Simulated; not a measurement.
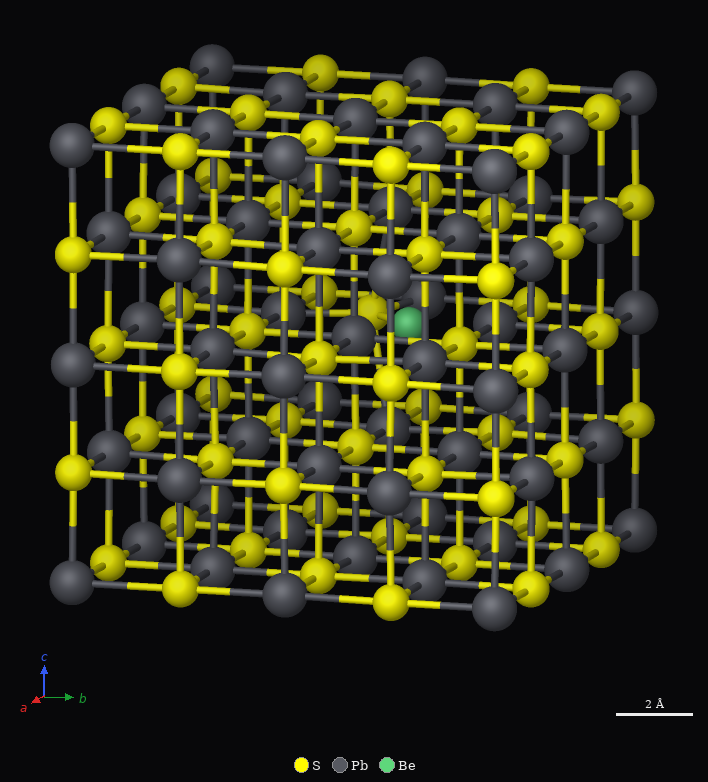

*The structure as given in the input (ball-and-stick view of the cell of the calculation, seen slightly off an axis). An atom can appear more than once, as a periodic image.*

Run report: Pb$_{32}$BeS$_{32}$, geometry relaxation (part 1 of 2)

System: Pb$_{32}$BeS$_{32}$ (defect cell, 65 atoms in the cell).
Method: DFT, PBEsol, PAW, plane waves.

## The input
```yaml
crystal:
  lattice:
    - [11.800000, 0.000000, 0.000000]
    - [0.000000, 11.800000, 0.000000]
    - [0.000000, 0.000000, 11.800000]
  atoms:
    - { symbol: S, position: [0.250246, 0.001303, 0.000808] }
    - { symbol: S, position: [0.251555, 0.999108, 0.500062] }
    - { symbol: S, position: [0.251088, 0.500447, 0.001225] }
    - { symbol: S, position: [0.185389, 0.436419, 0.496752] }
    - { symbol: S, position: [0.750254, 0.000755, 0.000641] }
    - { symbol: S, position: [0.748752, 0.998393, 0.501602] }
    - { symbol: S, position: [0.749217, 0.497426, 0.000720] }
    - { symbol: S, position: [0.751322, 0.499971, 0.497148] }
    - { symbol: S, position: [0.000414, 0.254034, 0.001026] }
    - { symbol: S, position: [0.001932, 0.252241, 0.498498] }
    - { symbol: S, position: [0.999695, 0.752458, 0.999564] }
    - { symbol: S, position: [0.999850, 0.752260, 0.501226] }
    - { symbol: S, position: [0.501653, 0.249545, 0.999498] }
    - { symbol: S, position: [0.497748, 0.246669, 0.500397] }
    - { symbol: S, position: [0.497433, 0.748077, 0.999136] }
    - { symbol: S, position: [0.498230, 0.748794, 0.498938] }
    - { symbol: S, position: [0.001787, 0.001588, 0.252256] }
    - { symbol: S, position: [0.002272, 0.000918, 0.750718] }
    - { symbol: S, position: [0.000585, 0.497988, 0.252267] }
    - { symbol: S, position: [0.000423, 0.501850, 0.747680] }
    - { symbol: S, position: [0.500704, 0.998636, 0.250491] }
    - { symbol: S, position: [0.500838, 0.999284, 0.750662] }
    - { symbol: S, position: [0.500980, 0.503739, 0.251693] }
    - { symbol: S, position: [0.500283, 0.499524, 0.751399] }
    - { symbol: S, position: [0.249372, 0.250902, 0.250979] }
    - { symbol: S, position: [0.254776, 0.249111, 0.751583] }
    - { symbol: S, position: [0.248139, 0.751325, 0.252741] }
    - { symbol: S, position: [0.253529, 0.752282, 0.751243] }
    - { symbol: S, position: [0.750378, 0.254374, 0.248564] }
    - { symbol: S, position: [0.747039, 0.251130, 0.750578] }
    - { symbol: S, position: [0.748126, 0.750653, 0.248729] }
    - { symbol: S, position: [0.749997, 0.749678, 0.751440] }
    - { symbol: Pb, position: [0.999647, 0.997216, 0.999938] }
    - { symbol: Pb, position: [0.999341, 0.999930, 0.498079] }
    - { symbol: Pb, position: [0.998061, 0.500601, 0.001297] }
    - { symbol: Pb, position: [0.999829, 0.498661, 0.502268] }
    - { symbol: Pb, position: [0.498684, 0.002115, 0.999650] }
    - { symbol: Pb, position: [0.499154, 0.997901, 0.501878] }
    - { symbol: Pb, position: [0.502163, 0.503381, 0.997847] }
    - { symbol: Pb, position: [0.501477, 0.499625, 0.501196] }
    - { symbol: Pb, position: [0.249376, 0.253593, 0.996923] }
    - { symbol: Pb, position: [0.250299, 0.248807, 0.496025] }
    - { symbol: Pb, position: [0.247688, 0.749887, 0.000841] }
    - { symbol: Pb, position: [0.249745, 0.750989, 0.501746] }
    - { symbol: Pb, position: [0.748948, 0.247724, 0.000912] }
    - { symbol: Pb, position: [0.751558, 0.248414, 0.502258] }
    - { symbol: Pb, position: [0.749565, 0.749635, 0.002337] }
    - { symbol: Pb, position: [0.749830, 0.750131, 0.504266] }
    - { symbol: Pb, position: [0.248480, 0.999535, 0.248226] }
    - { symbol: Pb, position: [0.250532, 0.000911, 0.750932] }
    - { symbol: Pb, position: [0.251367, 0.498537, 0.247347] }
    - { symbol: Pb, position: [0.247975, 0.502981, 0.749760] }
    - { symbol: Pb, position: [0.747818, 0.002033, 0.252778] }
    - { symbol: Pb, position: [0.750743, 0.001908, 0.754304] }
    - { symbol: Pb, position: [0.751909, 0.500407, 0.249397] }
    - { symbol: Pb, position: [0.752216, 0.499656, 0.747551] }
    - { symbol: Pb, position: [0.999624, 0.252051, 0.249233] }
    - { symbol: Pb, position: [0.998540, 0.250541, 0.752737] }
    - { symbol: Pb, position: [0.002251, 0.749390, 0.250317] }
    - { symbol: Pb, position: [0.999963, 0.750524, 0.745535] }
    - { symbol: Pb, position: [0.503268, 0.251208, 0.254293] }
    - { symbol: Pb, position: [0.499647, 0.248805, 0.749969] }
    - { symbol: Pb, position: [0.499040, 0.748930, 0.250781] }
    - { symbol: Pb, position: [0.500349, 0.747317, 0.749633] }
    - { symbol: Be, position: [0.314712, 0.567758, 0.500588] }
  symmetry: { detect: false }
kpoints:
  mp_grid: { grid: [1, 1, 1], shift: [0.25, 0.25, 0.25] }
hamiltonian:
  xc: pbesol
scf:
  occupations: { method: fermi_dirac, width: 0.01 }
relax:
  f_tol: 0.03
  max_steps: 80
  escape_saddle: false
  adjacent_minimum: "off"
output:
  forces: true
  eigenvalues: true
  populations: true
```

Launched with:
```bash
dft run in.yaml --threads 4 --pin off --max-ram 42750MiB --runs-dir r --events-out ev --progress --plain --backend cuda --devices 0, --max-vram 37GiB
```

## Output
```
Pseudopotentials: kind: paw
Functional definition: PBEsol
  exchange = pbesol_x
  correlation = pbesol_c
Crystal: 65 atoms, lattice volume = 1643.032 Å³
Basis set: ecut = 420 eV, 31967 PW (Γ), exchange–correlation on 160×160×160 points (8 copies of the dense FFT grid, shifted against one another)
Bands: 386, of which v1, the nominal top of the filled ones, is band 321 counted from 1 (320 counted from 0)
Symmetry: 1 space group operations
k-points: 1
Non-local potential: S, projectors of the file, l = 0: 2, l = 1: 2, l = 2: 2
Non-local potential: Pb, projectors of the file, l = 0: 2, l = 1: 2, l = 2: 2, l = 3: 2
Non-local potential: Be, projectors of the file, l = 0: 2, l = 1: 2, l = 2: 1
PAW form: soft (Blöchl's): semilocal exchange-correlation on the pseudo side does not see the compensation charge
PAW frozen core: S, regenerated for the run's functional, and the local potential with it (the file was generated under x = pbe(κ = 0.804, μ = 0.2195149727645171), c = pbe(β = 0.06672455060314922))
PAW frozen core: Pb, regenerated for the run's functional, and the local potential with it (the file was generated under x = pbe(κ = 0.804, μ = 0.2195149727645171), c = pbe(β = 0.06672455060314922))
PAW frozen core: Be, regenerated for the run's functional, and the local potential with it (the file was generated under x = pbe(κ = 0.804, μ = 0.2195149727645171), c = pbe(β = 0.06672455060314922))
PAW one-centre angular grid: S, 110 points (default); XC on 64 Gauss nodes
PAW one-centre angular grid: Pb, 590 points (default); XC on 64 Gauss nodes
PAW one-centre angular grid: Be, 110 points (default); XC on 64 Gauss nodes
Initial density: superposition of atomic densities (neutral atoms: chi_scale 0, normalization atom), corrected by the library's trained network
Initial wavefunctions: pseudopotential atomic-orbital guess
Functional: x = pbesol(κ = 0.804, μ = 0.12345679012345678), c = pbesol(β = 0.046)
SCF iter   1: F=—  HF=-404595.743516 eV  |F-HF|=—  |Δ(HF+E_count)|=         —  Δρ=4.73e-3  dr2=8.17e-1  ethr=1.77e-3  ⟨swp⟩=9.0  Hψ=1815  notcnv=0  defer=14
preconditioner: auto → Resta (q_TF=auto, 2.333 Å⁻¹)  ε∞=3.8  [insulator: Δε(μ)=0.663 eV  Ē_g=13.895 eV  σ=0.010 eV  W_gap=1.00  n_scr=364 (ndim 8)  ℏωp=23.2 eV  f_vac=0.000  D(μ)=0.00/eV (n_scr^D=0)  ε∞_Penn≈3.8]
SCF iter   2: F=—  HF=-404595.552325 eV  |F-HF|=—  |Δ(HF+E_count)|=   1.91e-1  Δρ=1.55e-3  dr2=6.03e-2  ethr=1.27e-4  ⟨swp⟩=3.0  Hψ=543  notcnv=0  defer=56
SCF iter   3: F=—  HF=-404595.539936 eV  |F-HF|=—  |Δ(HF+E_count)|=   1.24e-2  Δρ=5.43e-4  dr2=7.48e-3  ethr=9.39e-6  ⟨swp⟩=3.0  Hψ=509  notcnv=0  defer=56
SCF iter   4: F=—  HF=-404595.540782 eV  |F-HF|=—  |Δ(HF+E_count)|=   8.46e-4  Δρ=2.26e-4  dr2=1.50e-3  ethr=1.16e-6  ⟨swp⟩=4.0  Hψ=656  notcnv=0  defer=56
SCF iter   5: F=—  HF=-404595.540776 eV  |F-HF|=—  |Δ(HF+E_count)|=   5.84e-6  Δρ=6.73e-5  dr2=1.34e-4  ethr=2.33e-7  ⟨swp⟩=2.0  Hψ=461  notcnv=0  defer=56
SCF iter   6: F=-404595.540798 eV  HF=-404595.540804 eV  |F-HF|=5.55e-6  |Δ(HF+E_count)|=   2.73e-5  Δρ=2.16e-5  dr2=1.69e-5  ethr=3.50e-9  ⟨swp⟩=13.0  Hψ=2277  notcnv=0
SCF 1 converged in 6 iterations: F = -404595.540798 eV  dr2 = 1.69e-5
  greatest PAW one-centre occupation: 0.981 electrons in one spin orbital (limit 2), on the Pb atom at site 61 (counted from 0), in its partial waves of l = 2
relax step   1: F+E_penalty+E_count = -404595.54079808 eV  Δ(F+E_penalty+E_count) = +0.000e0 eV  max|allowed force component| = 4.171e0 eV/Å  Δτ_max = 0.0000 Å  (6 SCF iters, dr2 threshold 2.25e-5 eV, accepted)
Initial density: handed on by an earlier stage of this run
Initial wavefunctions: those handed on with the density
iter 1 solved again at ethr=4.59e-5 eV; its pass at ethr=3.10e-3 eV (dr2=2.95e-1 eV) is discarded
SCF iter   1: F=—  HF=-404597.496681 eV  |F-HF|=—  |Δ(HF+E_count)|=         —  Δρ=2.87e-3  dr2=2.98e-1  ethr=4.59e-5  ⟨swp⟩=2.0  Hψ=1486  notcnv=0  defer=56
preconditioner: auto → Resta (q_TF=auto, 2.333 Å⁻¹)  ε∞=3.8  [insulator: Δε(μ)=0.670 eV  Ē_g=13.912 eV  σ=0.010 eV  W_gap=1.00  n_scr=364 (ndim 8)  ℏωp=23.2 eV  f_vac=0.000  D(μ)=0.00/eV (n_scr^D=0)  ε∞_Penn≈3.8]
SCF iter   2: F=—  HF=-404597.437997 eV  |F-HF|=—  |Δ(HF+E_count)|=   5.87e-2  Δρ=1.50e-3  dr2=4.44e-2  ethr=4.59e-5  ⟨swp⟩=3.0  Hψ=513  notcnv=0  defer=56
SCF iter   3: F=—  HF=-404597.431502 eV  |F-HF|=—  |Δ(HF+E_count)|=   6.49e-3  Δρ=4.87e-4  dr2=6.79e-3  ethr=6.92e-6  ⟨swp⟩=3.0  Hψ=567  notcnv=0  defer=56
SCF iter   4: F=—  HF=-404597.430921 eV  |F-HF|=—  |Δ(HF+E_count)|=   5.81e-4  Δρ=1.57e-4  dr2=5.40e-4  ethr=1.06e-6  ⟨swp⟩=2.0  Hψ=509  notcnv=0  defer=56
SCF iter   5: F=-404597.430949 eV  HF=-404597.430967 eV  |F-HF|=1.76e-5  |Δ(HF+E_count)|=   4.59e-5  Δρ=4.10e-5  dr2=5.49e-5  ethr=1.56e-8  ⟨swp⟩=12.0  Hψ=2014  notcnv=0
SCF 2 converged in 5 iterations: F = -404597.430949 eV  dr2 = 5.49e-5
  greatest PAW one-centre occupation: 0.981 electrons in one spin orbital (limit 2), on the Pb atom at site 40 (counted from 0), in its partial waves of l = 2
relax step   2: F+E_penalty+E_count = -404597.43094924 eV  Δ(F+E_penalty+E_count) = -1.890e0 eV  max|allowed force component| = 1.596e0 eV/Å  Δτ_max = 0.1945 Å  (5 SCF iters, dr2 threshold 1.00e-4 eV, accepted)
SCF iter   1: F=—  HF=-404597.859478 eV  |F-HF|=—  |Δ(HF+E_count)|=         —  Δρ=2.84e-3  dr2=2.12e-1  ethr=5.77e-4  ⟨swp⟩=6.0  Hψ=982  notcnv=0  defer=56
preconditioner: auto → Resta (q_TF=auto, 2.333 Å⁻¹)  ε∞=3.8  [insulator: Δε(μ)=0.826 eV  Ē_g=13.911 eV  σ=0.010 eV  W_gap=1.00  n_scr=364 (ndim 8)  ℏωp=23.2 eV  f_vac=0.000  D(μ)=0.00/eV (n_scr^D=0)  ε∞_Penn≈3.8]
SCF iter   2: F=—  HF=-404597.811838 eV  |F-HF|=—  |Δ(HF+E_count)|=   4.76e-2  Δρ=1.41e-3  dr2=3.85e-2  ethr=3.30e-5  ⟨swp⟩=3.0  Hψ=621  notcnv=0  defer=56
SCF iter   3: F=—  HF=-404597.807158 eV  |F-HF|=—  |Δ(HF+E_count)|=   4.68e-3  Δρ=3.81e-4  dr2=4.17e-3  ethr=6.00e-6  ⟨swp⟩=3.0  Hψ=517  notcnv=0  defer=56
SCF iter   4: F=—  HF=-404597.806857 eV  |F-HF|=—  |Δ(HF+E_count)|=   3.01e-4  Δρ=1.28e-4  dr2=4.28e-4  ethr=6.49e-7  ⟨swp⟩=2.0  Hψ=490  notcnv=0  defer=56
relax step   3: F+E_penalty+E_count = -404597.80686137 eV  Δ(F+E_penalty+E_count) = -3.759e-1 eV  max|allowed force component| = 4.492e-1 eV/Å  Δτ_max = 0.2000 Å  (5 SCF iters, dr2 threshold 1.00e-4 eV, accepted)
preconditioner: auto → Resta (q_TF=auto, 2.333 Å⁻¹)  ε∞=3.8  [insulator: Δε(μ)=0.913 eV  Ē_g=13.911 eV  σ=0.010 eV  W_gap=1.00  n_scr=364 (ndim 8)  ℏωp=23.2 eV  f_vac=0.000  D(μ)=0.00/eV (n_scr^D=0)  ε∞_Penn≈3.8]
relax step   4: F+E_penalty+E_count = -404597.92233845 eV  Δ(F+E_penalty+E_count) = -1.155e-1 eV  max|allowed force component| = 3.240e-1 eV/Å  Δτ_max = 0.2000 Å  (6 SCF iters, dr2 threshold 1.60e-5 eV, accepted)
preconditioner: auto → Resta (q_TF=auto, 2.333 Å⁻¹)  ε∞=3.8  [insulator: Δε(μ)=0.995 eV  Ē_g=13.915 eV  σ=0.010 eV  W_gap=1.00  n_scr=364 (ndim 8)  ℏωp=23.2 eV  f_vac=0.000  D(μ)=0.00/eV (n_scr^D=0)  ε∞_Penn≈3.8]
relax step   5: F+E_penalty+E_count = -404598.02689114 eV  Δ(F+E_penalty+E_count) = -1.046e-1 eV  max|allowed force component| = 9.173e-2 eV/Å  Δτ_max = 0.2000 Å  (6 SCF iters, dr2 threshold 8.31e-6 eV, accepted)
preconditioner: auto → Resta (q_TF=auto, 2.333 Å⁻¹)  ε∞=3.8  [insulator: Δε(μ)=1.061 eV  Ē_g=13.917 eV  σ=0.010 eV  W_gap=1.00  n_scr=364 (ndim 8)  ℏωp=23.2 eV  f_vac=0.000  D(μ)=0.00/eV (n_scr^D=0)  ε∞_Penn≈3.8]
relax step   6: F+E_penalty+E_count = -404598.04640764 eV  Δ(F+E_penalty+E_count) = -1.952e-2 eV  max|allowed force component| = 7.135e-2 eV/Å  Δτ_max = 0.1183 Å  (8 SCF iters, accepted)
preconditioner: auto → Resta (q_TF=auto, 2.333 Å⁻¹)  ε∞=3.8  [insulator: Δε(μ)=1.068 eV  Ē_g=13.918 eV  σ=0.010 eV  W_gap=1.00  n_scr=364 (ndim 8)  ℏωp=23.2 eV  f_vac=0.000  D(μ)=0.00/eV (n_scr^D=0)  ε∞_Penn≈3.8]
SCF iter   3: F=—  HF=-404598.059934 eV  |F-HF|=—  |Δ(HF+E_count)|=   5.94e-4  Δρ=1.32e-4  dr2=5.49e-4  ethr=5.18e-7  ⟨swp⟩=2.0  Hψ=427  notcnv=0  defer=56
SCF iter   4: F=—  HF=-404598.058828 eV  |F-HF|=—  |Δ(HF+E_count)|=   1.11e-3  Δρ=3.19e-5  dr2=2.47e-5  ethr=8.55e-8  ⟨swp⟩=2.0  Hψ=437  notcnv=0  defer=56
SCF iter   5: F=—  HF=-404598.061036 eV  |F-HF|=—  |Δ(HF+E_count)|=   2.21e-3  Δρ=1.07e-5  dr2=3.18e-6  ethr=3.85e-9  ⟨swp⟩=2.0  Hψ=491  notcnv=0  defer=56
SCF iter   6: F=—  HF=-404598.061037 eV  |F-HF|=—  |Δ(HF+E_count)|=   5.65e-7  Δρ=3.76e-6  dr2=4.31e-7  ethr=4.96e-10  ⟨swp⟩=2.0  Hψ=491  notcnv=0  defer=56
SCF iter   7: F=-404598.061037 eV  HF=-404598.061037 eV  |F-HF|=3.15e-8  |Δ(HF+E_count)|=   1.13e-7  Δρ=1.32e-6  dr2=6.60e-8  ethr=1.56e-11  ⟨swp⟩=13.0  Hψ=1866  notcnv=0
SCF 7 converged in 7 iterations: F = -404598.061037 eV  dr2 = 6.60e-8
  greatest PAW one-centre occupation: 0.981 electrons in one spin orbital (limit 2), on the Pb atom at site 62 (counted from 0), in its partial waves of l = 2
relax step   7: F+E_penalty+E_count = -404598.06103705 eV  Δ(F+E_penalty+E_count) = -1.463e-2 eV  max|allowed force component| = 5.693e-2 eV/Å  Δτ_max = 0.0372 Å  (7 SCF iters, accepted)
SCF iter   1: F=—  HF=-404598.060590 eV  |F-HF|=—  |Δ(HF+E_count)|=         —  Δρ=3.35e-4  dr2=2.68e-3  ethr=4.57e-6  ⟨swp⟩=4.0  Hψ=870  notcnv=0  defer=56
preconditioner: auto → Resta (q_TF=auto, 2.333 Å⁻¹)  ε∞=3.8  [insulator: Δε(μ)=1.069 eV  Ē_g=13.916 eV  σ=0.010 eV  W_gap=1.00  n_scr=364 (ndim 8)  ℏωp=23.2 eV  f_vac=0.000  D(μ)=0.00/eV (n_scr^D=0)  ε∞_Penn≈3.8]
SCF iter   2: F=—  HF=-404598.060140 eV  |F-HF|=—  |Δ(HF+E_count)|=   4.50e-4  Δρ=1.80e-4  dr2=5.03e-4  ethr=4.17e-7  ⟨swp⟩=2.0  Hψ=541  notcnv=0  defer=56
SCF iter   3: F=—  HF=-404598.062293 eV  |F-HF|=—  |Δ(HF+E_count)|=   2.15e-3  Δρ=5.89e-5  dr2=9.74e-5  ethr=7.84e-8  ⟨swp⟩=2.0  Hψ=490  notcnv=0  defer=56
SCF iter   4: F=—  HF=-404598.062289 eV  |F-HF|=—  |Δ(HF+E_count)|=   3.84e-6  Δρ=1.46e-5  dr2=4.51e-6  ethr=1.52e-8  ⟨swp⟩=2.0  Hψ=490  notcnv=0  defer=56
SCF iter   5: F=-404598.062290 eV  HF=-404598.062290 eV  |F-HF|=1.76e-7  |Δ(HF+E_count)|=   9.26e-7  Δρ=4.36e-6  dr2=5.34e-7  ethr=3.05e-10  ⟨swp⟩=11.0  Hψ=1704  notcnv=0
SCF 8 converged in 5 iterations: F = -404598.062290 eV  dr2 = 5.34e-7
  greatest PAW one-centre occupation: 0.981 electrons in one spin orbital (limit 2), on the Pb atom at site 60 (counted from 0), in its partial waves of l = 2
relax step   8: F+E_penalty+E_count = -404598.06228990 eV  Δ(F+E_penalty+E_count) = -1.253e-3 eV  max|allowed force component| = 1.472e-2 eV/Å  Δτ_max = 0.0155 Å  (5 SCF iters, dr2 threshold 1.96e-6 eV, accepted)
iter 1 solved again at ethr=8.22e-11 eV; its pass at ethr=3.10e-3 eV (dr2=5.28e-7 eV) is discarded
SCF iter   1: F=—  HF=-404598.060846 eV  |F-HF|=—  |Δ(HF+E_count)|=         —  Δρ=4.39e-6  dr2=5.29e-7  ethr=8.22e-11  ⟨swp⟩=1.0  Hψ=896  notcnv=0
preconditioner: auto → Resta (q_TF=auto, 2.333 Å⁻¹)  ε∞=3.8  [insulator: Δε(μ)=1.071 eV  Ē_g=13.916 eV  σ=0.010 eV  W_gap=1.00  n_scr=364 (ndim 8)  ℏωp=23.2 eV  f_vac=0.000  D(μ)=0.00/eV (n_scr^D=0)  ε∞_Penn≈3.8]
SCF iter   2: F=—  HF=-404598.062290 eV  |F-HF|=—  |Δ(HF+E_count)|=   1.44e-3  Δρ=2.34e-6  dr2=9.71e-8  ethr=1.56e-11  ⟨swp⟩=3.0  Hψ=1207  notcnv=0
SCF iter   3: F=-404598.062290 eV  HF=-404598.062290 eV  |F-HF|=1.76e-8  |Δ(HF+E_count)|=   4.62e-8  Δρ=1.23e-6  dr2=2.97e-8  ethr=1.51e-11  ⟨swp⟩=2.0  Hψ=1138  notcnv=0
SCF 9 converged in 3 iterations: F = -404598.062290 eV  dr2 = 2.97e-8
relax step   9: F+E_penalty+E_count = -404598.06229015 eV  Δ(F+E_penalty+E_count) = -2.535e-7 eV  max|allowed force component| = 1.482e-2 eV/Å  Δτ_max = 0.0000 Å  (3 SCF iters, accepted)
```

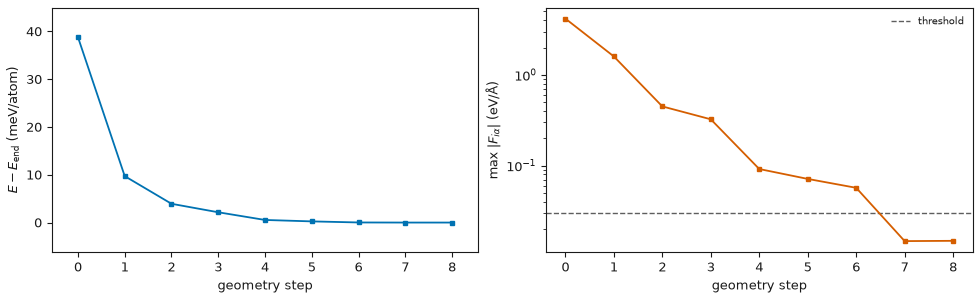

*Progress of the relaxation, step by step (the first geometry is step 0 here and step 1 in the log).*

Run time: the run behind this (65 atoms in its input, 3 SCF iterations) needed 19 s (wall time) on one NVIDIA H100 GPU, with 4 threads of AMD EPYC 7R13. The host was shared with other jobs. The program was a development build.
